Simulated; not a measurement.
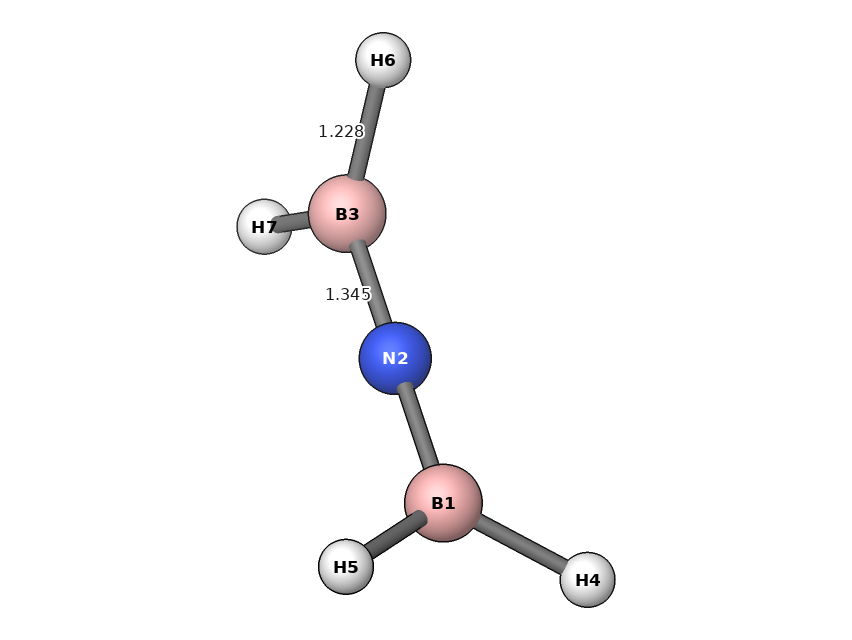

Bond lengths are marked in Å; every bond is drawn as one stick. The species has charge −1 and is a spin singlet. The geometry was computed by an optimisation with PBE0-D4/def2-TZVPD. No frequency run is at hand to confirm it as a minimum.

Which of the marked bonds are single, double, triple or aromatic?

Answer. N2–B3 single; B3–H6 single. This is one Lewis structure.

Give the structure as SMILES.

Answer. B[N-]B

Cost: the PBE0-D4/def2-TZVPD relaxation behind this (7 atoms in its input) took 8.5 s of wall time on 2 threads of Arm Neoverse V2. The host was shared, and the program was a development build.
